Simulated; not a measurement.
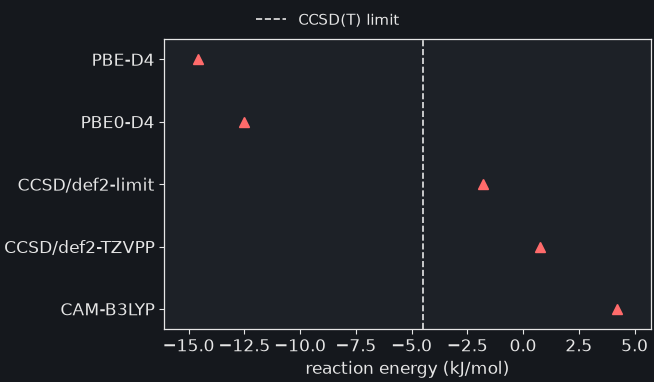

Electronic reaction energy of SiSbNH₆ ([SiH3][NH][SbH2]) + AlSiH₅S ([SiH3][AlH][SH]) → AlSi₂H₇S ([SiH3][AlH][S][SiH3]) + SbNH₄ ([NH2][SbH2]) (SMILES in brackets) at several levels (functionals in def2-TZVPP unless a basis is named), isolated molecules at PBE0-D4 triple-zeta geometries, minima by their frequencies, no zero-point or thermal terms. The line is frozen-core CCSD(T) at the basis limit (MP2 extrapolated from triple and quadruple zeta, plus CCSD(T) less MP2 in a smaller set). No dispersion term is added to CAM-B3LYP. The distance of CCSD/def2-TZVPP to the limit includes basis error. Core potentials past Kr.

Question: What do zero-point energy and temperature add?

Answer: Zero-point change 8.1 kJ/mol; at 298.15 K and 1 bar the CCSD(T) limit plus thermal terms gives an enthalpy of reaction of 3.1 and a free energy of 7.4 kJ/mol (harmonic PBE0-D4 modes, ideal gas).

Question: Give the values.

Answer:
```csv
level,kJ/mol,less CCSD(T) limit
PBE-D4,−14.6,−10.1
PBE0-D4,−12.5,−8.0
CCSD/def2-limit,−1.8,2.7
CCSD/def2-TZVPP,0.8,5.2
CAM-B3LYP,4.2,8.7
CCSD(T) limit,−4.5,0.0
```

Known limits of this run: outer-core shells are correlated without core-valence functions, which makes the correlated values less sure; spin-orbit coupling is left out, and with Sb it can shift these values; one conformer of each flexible molecule.
